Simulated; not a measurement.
# What YI3 (model cell, started as ReO3 type) distorts into, part 2 of 2

Wanted: the energy along a soft mode of YI3 (model cell, started as ReO3 type) and the structure at the end.

DFT LDA, scalar-relativistic, plane waves, PAW; PAW set soft_1.

So far, highest frequency on the path or at a solved wavevector (cm⁻¹): step 2 (phonons on a q mesh) 211. Also lowest frequency on the path (cm⁻¹): step 2 -23.5.

The structure was built from a prototype and need not be the compound's stable phase.

## (6) Relaxation from the frozen mode

Starting from the lowest point found, all atoms and the cell are let go, so that strain and other modes of the same symmetry can join in.

input.yaml

```yaml
crystal:
  lattice:
    - [5.8781450796, 5.8781450796, 0.0]
    - [5.8781450796, 0.0, 5.8781450796]
    - [5.8781450796, 0.0, -5.8781450796]
  atoms:
    - { symbol: "Y", position: [0.0, 0.0, 0.0] }
    - { symbol: "Y", position: [0.0, 0.5, 0.5] }
    - { symbol: I, position: [0.0, 0.25, 0.25] }
    - { symbol: I, position: [0.0, 0.75, 0.75] }
    - { symbol: I, position: [0.5, 0.1989634917, 0.3010365083] }
    - { symbol: I, position: [0.5, 0.8010365083, 0.6989634917] }
    - { symbol: I, position: [-0.1020730166, 0.3010365083, 0.8010365083] }
    - { symbol: I, position: [0.1020730166, 0.6989634917, 0.1989634917] }
kpoints:
  mp_grid: { grid: [6, 6, 6] }
hamiltonian:
  xc: lda
  pseudopotentials: { kind: paw, paw: { folder: soft_1 }, xc_functional: pbe }
scf:
  occupations: { method: fixed }
output:
  forces: true
  stress: true
  eigenvalues: true
relax:
  adjacent_minimum: "off"
  f_tol: 0.002
  max_steps: 120
  cell: { stress_tol: 0.03 }
```

Run with:

```
$ dft run input.yaml --threads 4 --pin off --max-ram 10240MiB --backend cpu --events-out ev --progress --plain --runs-dir out
```

Numbers of over 12 decimals in the logs are rounded to 6 here.

The program printed:

```text
[...]
Crystal: 8 atoms, lattice volume = 406.210 Å³
Basis set: ecut = 420 eV, 7823 PW (Γ)
Bands: 75, of which v1, the nominal top of the filled ones, is band 62 counted from 1 (61 counted from 0)
Symmetry: 16 space group operations
[...]
k-points: 30 of 216
[...]
SCF iter   1: F=—  HF=-51640.174801 eV  |F-HF|=—  |Δ(HF+E_count)|=         —  Δρ=3.58e-2  dr2=1.69e1  ethr=3.10e-3  ⟨swp⟩=5.0  Hψ=7112  notcnv=0  defer=266
[...]
SCF iter   9: F=-51636.707316 eV  HF=-51636.707316 eV  |F-HF|=1.45e-7  |Δ(HF+E_count)|=   1.52e-6  Δρ=2.80e-6  dr2=8.03e-8  ethr=8.06e-11  ⟨swp⟩=17.8  Hψ=12919  notcnv=0
SCF 1 converged in 9 iterations: F = -51636.707316 eV  dr2 = 8.03e-8
[...]
relax step   1: F+E_penalty+E_count = -51636.70731627 eV  Δ(F+E_penalty+E_count) = +0.000e0 eV  max|allowed force component| = 2.742e-2 eV/Å  Δτ_max = 0.0000 Å  P = -0.987 GPa  Ω = 406.210 Å³  (9 SCF iters, dr2 threshold 1.00e-7 eV, accepted)
Crystal: 8 atoms, lattice volume = 384.971 Å³
Basis set: ecut = 420 eV, 7543 PW (Γ)
[...]
iter 1 solved again at ethr=9.44e-5 eV; its pass at ethr=3.10e-3 eV (dr2=1.17e-1 eV) is discarded
[...]
SCF iter   7: F=-51636.853079 eV  HF=-51636.853079 eV  |F-HF|=1.60e-7  |Δ(HF+E_count)|=   1.86e-6  Δρ=2.63e-6  dr2=5.88e-8  ethr=6.45e-10  ⟨swp⟩=15.7  Hψ=12351  notcnv=0
SCF 2 converged in 7 iterations: F = -51636.853079 eV  dr2 = 5.88e-8
relax step   2: F+E_penalty+E_count = -51636.85307876 eV  Δ(F+E_penalty+E_count) = -1.458e-1 eV  max|allowed force component| = 1.268e-1 eV/Å  Δτ_max = 0.1289 Å  P = -0.076 GPa  Ω = 384.971 Å³  energy of the carried Pulay correction = +2.168e-3 eV  (7 SCF iters, dr2 threshold 8.00e-7 eV, accepted)
Crystal: 8 atoms, lattice volume = 374.833 Å³
Basis set: ecut = 420 eV, 7351 PW (Γ)
[...]
SCF iter   6: F=-51636.938529 eV  HF=-51636.938529 eV  |F-HF|=4.81e-7  |Δ(HF+E_count)|=   1.28e-6  Δρ=7.11e-6  dr2=3.58e-7  ethr=6.45e-10  ⟨swp⟩=14.3  Hψ=14599  notcnv=0
SCF 3 converged in 6 iterations: F = -51636.938529 eV  dr2 = 3.58e-7
relax step   3: F+E_penalty+E_count = -51636.93852905 eV  Δ(F+E_penalty+E_count) = -8.545e-2 eV  max|allowed force component| = 1.576e-2 eV/Å  Δτ_max = 0.1953 Å  P = -0.147 GPa  Ω = 374.833 Å³  energy of the carried Pulay correction = +3.275e-3 eV  (6 SCF iters, dr2 threshold 8.00e-7 eV, accepted)
[...]
relax step   4: F+E_penalty+E_count = -51636.93798810 eV  Δ(F+E_penalty+E_count) = +5.409e-4 eV  max|allowed force component| = 5.820e-2 eV/Å  Δτ_max = 0.0589 Å  P = +0.030 GPa  Ω = 369.462 Å³  energy of the carried Pulay correction = +3.882e-3 eV  (6 SCF iters, dr2 threshold 1.06e-7 eV, rejected (line search))
[...]
relax step   5: F+E_penalty+E_count = -51636.94165503 eV  Δ(F+E_penalty+E_count) = -3.126e-3 eV  max|allowed force component| = 7.821e-3 eV/Å  Δτ_max = 0.0200 Å  P = +0.018 GPa  Ω = 371.656 Å³  energy of the carried Pulay correction = +3.632e-3 eV  (9 SCF iters, accepted)
[...]
relax step   6: F+E_penalty+E_count = -51636.94171357 eV  Δ(F+E_penalty+E_count) = -5.854e-5 eV  max|allowed force component| = 3.038e-4 eV/Å  Δτ_max = 0.0038 Å  P = -0.000 GPa  Ω = 371.675 Å³  energy of the carried Pulay correction = +3.630e-3 eV  (5 SCF iters, dr2 threshold 3.82e-9 eV, accepted)
[...]
SCF iter   6: F=-51636.938116 eV  HF=-51636.938116 eV  |F-HF|=0.00e0  |Δ(HF+E_count)|=  7.28e-12  Δρ=2.06e-8  dr2=5.16e-12  ethr=1.00e-12  ⟨swp⟩=6.0  Hψ=9313  notcnv=0
SCF 7 converged in 6 iterations: F = -51636.938116 eV  dr2 = 5.16e-12
relax step   7: F+E_penalty+E_count = -51636.93811616 eV  Δ(F+E_penalty+E_count) = +3.597e-3 eV  max|allowed force component| = 2.698e-4 eV/Å  Δτ_max = 0.0000 Å  P = -0.002 GPa  Ω = 371.675 Å³  stress off target by 3.17e-3 GPa  SCF on the basis re-selected at this cell (its energy is not comparable with the rows above)  (6 SCF iters)
basis re-selected at this cell: Δ(F+E_penalty+E_count) = +3.597e-3 eV, ΔP = -0.001 GPa vs the last step (what re-selecting the basis moved, of the pressure what is left beyond the Pulay correction that the steps carried, after the strain that the cell walked since its last selection, with what the two solves' SCF thresholds leave and, on support functions, any second-order correction that the steps lacked; it is no m [...]
SCF converged after 6 iterations
Free energy (F): -51636.938116 eV
[...]
Internal energy: -51636.938116 eV  (E = F + TS)
E sigma→0 (E₀):  -51636.938116 eV
Fermi energy:    3.439808 eV
[...]
--- Forces (eV/Å), atoms counted from 1 ---
  atom   1  Y      0.00000000    -0.00000000     0.00000000
  atom   2  Y      0.00000000     0.00000000     0.00000000
  atom   3  I     -0.00000000    -0.00000000     0.00000000
  atom   4  I      0.00000000     0.00000000    -0.00000000
  atom   5  I      0.00000000    -0.00000000    -0.00026984
  atom   6  I     -0.00000000     0.00000000     0.00026984
  atom   7  I     -0.00000000    -0.00026984     0.00000000
  atom   8  I      0.00000000     0.00026984     0.00000000
  max |Σ_I F_I| component: 5.36e-29 eV/Å
--- Stress (GPa, compression-positive) ---
        0.000852       0.000000      -0.000000
        0.000000      -0.003174       0.000000
       -0.000000       0.000000      -0.003174
  P = ⅓ Tr σ = -0.0018 GPa (-0.018 kbar)
--- Band table (eV; the first three rows and the last of 30) ---
  k-point 0: bands = [... 58 lower, 3.2904, 3.2904, 3.4140, 3.4140, 5.6525, 5.6525, 5.7765, 6.3212, ... 9 higher]
  k-point 1: bands = [... 58 lower, 3.0226, 3.2101, 3.3546, 3.3924, 5.7741, 5.7812, 5.9315, 6.4648, ... 9 higher]
  k-point 2: bands = [... 58 lower, 2.9304, 3.0375, 3.2031, 3.2489, 6.0890, 6.1018, 6.2421, 6.6754, ... 9 higher]
  k-point 29: bands = [... 58 lower, 2.3922, 2.4811, 3.2835, 3.2835, 5.7806, 6.3130, 6.5559, 6.5559, ... 9 higher]
--- Relaxed structure (6 steps of the walk, 5 accepted, 1 SCFs on fresh bases) ---
  F+E_penalty+E_count = -51636.93811616 eV   max|allowed force component| = 2.698e-4 eV/Å   (the final SCF, on the basis selected at the relaxed cell)
  cell:  # Å, volume = 371.6750 Å³
    - [5.884881, 5.619502, 0.0]
    - [5.884881, 0, 5.619502]
    - [5.884881, 0, -5.619502]
  atoms:
    - { symbol: Y, position: [-5.902281935834264e-19, 0, 5.533389314844621e-19] }
    - { symbol: Y, position: [-5.902281935834265e-19, 0.5, 0.5] }
    - { symbol: I, position: [-5.902281935834261e-19, 0.25, 0.25] }
    - { symbol: I, position: [-5.902281935834264e-19, 0.750000, 0.750000] }
    - { symbol: I, position: [0.500000, 0.169361, 0.330639] }
    - { symbol: I, position: [0.500000, 0.830639, 0.669361] }
    - { symbol: I, position: [-0.161278, 0.330639, 0.830639] }
    - { symbol: I, position: [0.161278, 0.669361, 0.169361] }
```

Wall time 1.7 min (4 threads of Arm Neoverse V2, shared host); peak memory 1.3 GiB.

The steps of the relaxation:

```csv
step,energy less that of the first step (eV),largest force component (eV/Å),pressure (GPa),volume (Å³)
1,0.0000,0.0274,-0.99,406.21
2,-0.1458,0.1268,-0.08,384.97
3,-0.2312,0.0158,-0.15,374.83
4,-0.2307,0.0582,0.03,369.46
5,-0.2343,0.0078,0.02,371.66
6,-0.2344,0.0003,0.00,371.67
7*,-0.2308,0.0003,0.00,371.67
```

Relaxation steps marked * repeat the geometry before them on a plane-wave basis chosen anew for their cell, so energy and pressure can jump there. Relaxation step 4 was tried and not accepted.

Forces are held to the 16 operations that the run works with; a distortion that breaks them can't arise in this run.

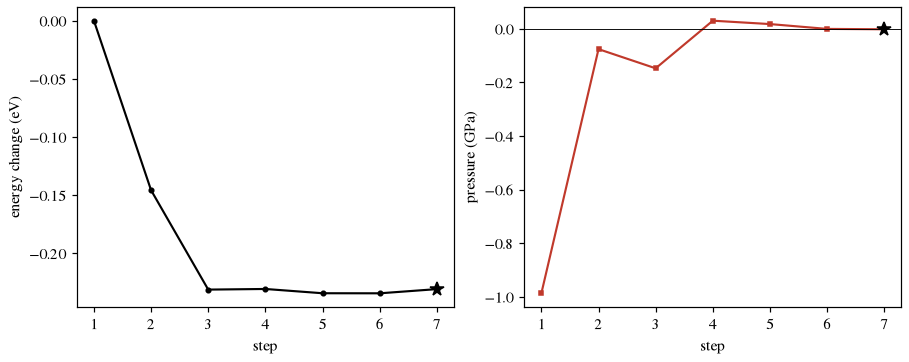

Energy and pressure along the relaxation. Stars mark steps on a basis chosen anew.

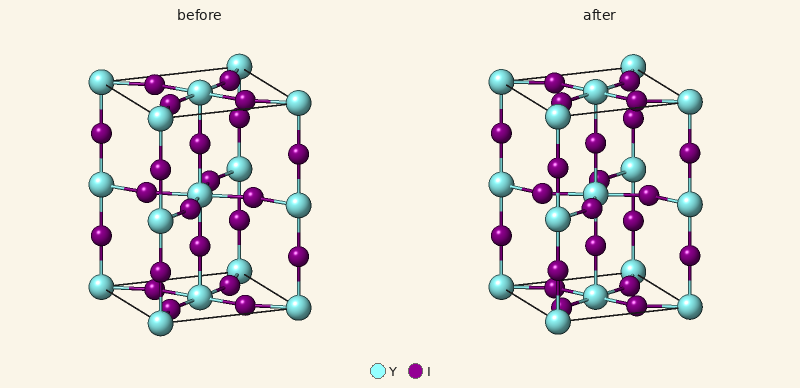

The structure before and after the relaxation, drawn at the same scale.

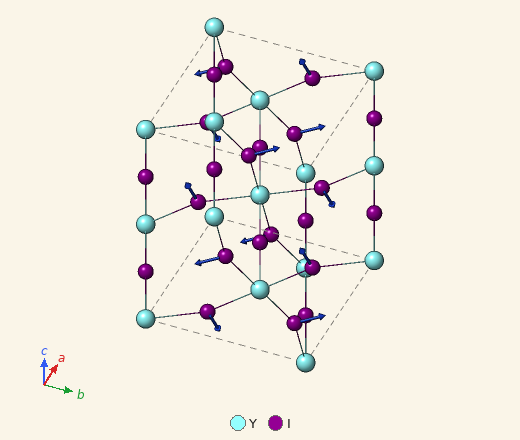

Displacements in the relaxation, exaggerated, measured against the changing cell; the longest in the cell stands for 0.33 Å. Some periodic images of atoms are drawn too.

```csv
"conventional cell, symmetrised",before,after,change
a (Å),8.313,7.947,-4.4 %
b (Å),8.313,7.947,-4.4 %
c (Å),11.756,11.770,+0.1 %
volume (Å³/atom),50.78,46.46,-8.5 %
```

The atoms that moved most (Å, as changes of fractional coordinates times the final cell):

```csv
atom,dx,dy,dz,length
I7,0.000,-0.333,0.000,0.333
I8,0.000,0.333,0.000,0.333
I5,0.000,0.000,-0.333,0.333
I6,0.000,0.000,0.333,0.333
```

Numbers from this step:

| Property | Result |
| --- | --- |
| pressure | -0.001832 GPa |
| gap on the k-mesh | 2.140 eV |
| volume per atom | 46.46 Å³ |

The distorted start has space group I4/mcm; the relaxation ends in I4/mcm.

## (7) The new phase in its own primitive cell

The relaxed structure is symmetrised, reduced to its primitive cell and relaxed tightly, as its phonons need.

input.yaml, the sections that differ from step 6:

```yaml
crystal:
  lattice:
    - [-3.973588249, 3.973588249, 5.884880933]
    - [3.973588249, -3.973588249, 5.884880933]
    - [3.973588249, 3.973588249, -5.884880933]
  atoms:
    - { symbol: "Y", position: [0.0, 0.0, 0.0] }
    - { symbol: "Y", position: [0.5, 0.5, 0.0] }
    - { symbol: I, position: [0.25, 0.25, 0.0] }
    - { symbol: I, position: [0.75, 0.75, 0.0] }
    - { symbol: I, position: [0.3306387844, 0.1693612156, 0.5] }
    - { symbol: I, position: [0.6693612156, 0.8306387844, 0.5] }
    - { symbol: I, position: [0.8306387844, 0.3306387844, 0.1612775688] }
    - { symbol: I, position: [0.1693612156, 0.6693612156, 0.8387224312] }
relax:
  adjacent_minimum: "off"
  f_tol: 0.001
  max_steps: 60
  cell: { stress_tol: 0.01 }
# kpoints, hamiltonian, scf, output: as in step 6
```

The program printed:

```text
[...]
Crystal: 8 atoms, lattice volume = 371.675 Å³
Basis set: ecut = 420 eV, 7271 PW (Γ)
Bands: 75, of which v1, the nominal top of the filled ones, is band 62 counted from 1 (61 counted from 0)
Symmetry: 16 space group operations
[...]
k-points: 30 of 216
[...]
- [3.973588249, 3.973588249, -5.884880933]
  atoms:
    - { symbol: Y, position: [0.0, 0.0, 0.0] }
    - { symbol: Y, position: [0.5, 0.5, 0.0] }
    - { symbol: I, position: [0.25, 0.25, 0.0] }
    - { symbol: I, position: [0.750000, 0.750000, 0.0] }
    - { symbol: I, position: [0.3306387844, 0.1693612156, 0.5] }
    - { symbol: I, position: [0.669361, 0.8306387844, 0.5] }
    - { symbol: I, position: [0.8306387844, 0.330639, 0.1612775688] }
    - { symbol: I, position: [0.169361, 0.669361, 0.838722] }
[key lines of the parts left out:]
SCF converged after 7 iterations
Free energy (F): -51636.938116 eV
Fermi energy:    3.439808 eV
P = ⅓ Tr σ = -0.0018 GPa (-0.018 kbar)
```

Wall time 32 s (4 threads); peak memory 1.2 GiB.

Little changed from the start: no atom moved by 0.005 Å and no cell edge by 0.1 %.

Numbers from this step:

| Item | Value |
| --- | --- |
| direct gap on mesh | 2.165 eV |

The largest force component left is 0.19 meV/Å and the pressure is -0.002 GPa, within the tolerances set. The cell now holds 46.46 Å³/atom.

## (8) Results

| Item | Value |
| --- | --- |
| unstable mode of the parent | q = (-0.5, -0.5, -0.5), 23i cm⁻¹ |
| depth at the lowest point sampled | 13.4 meV/atom |
| largest atomic shift at that point | 0.6 Å |
| space group reached (within 0.01 Å) | I4/mcm |
| energy gained over the parent (first relaxation, on the mesh of the frozen mode) | 42.2 meV/atom |
| volume per atom, phase reached | 46.5 Å³ |
| gap on the k-mesh, phase reached | 2.14 eV |

In words: Along this mode the structure falls into I4/mcm, 42.2 meV/atom below the parent. At the parent's cell the well is 13.35 meV/atom deep on the steps tried, with its lowest point at a shift of 0.6 Å. That is the last step tried, so the steps alone don't bracket the bottom of the well. Relaxing atoms and cell changes the gain by +28.85 meV/atom against the lowest step (energies at zero smearing). Most of the total comes from this relaxation. The modes of the phase reached were not computed on this path. Of the 4 patterns followed to their end from this parent, this one ends 81.8 meV/atom above the lowest, R-3c. Another end point lies within 1 meV/atom; how such a difference moves with mesh and cutoff was not tested. Each path keeps the symmetry of its pattern, so a lower phase may lie along a pattern not tried. Spin-orbit coupling is left out, which can matter for the heavy elements here. The PAW files were made for PBE and serve the other functionals too. The starting cell was built on a prototype and not taken from a measurement, so the phase need not exist.

[Logs are printed without paths, hosts, clocks, repeated set-up lines and the standing remarks that a program may print on its own settings, such as how far it seeks lower states.]

[Hosts, paths, dates, database ids (printed as entryN), source tags and the programs' standing remarks are cut or masked in the printed files.]
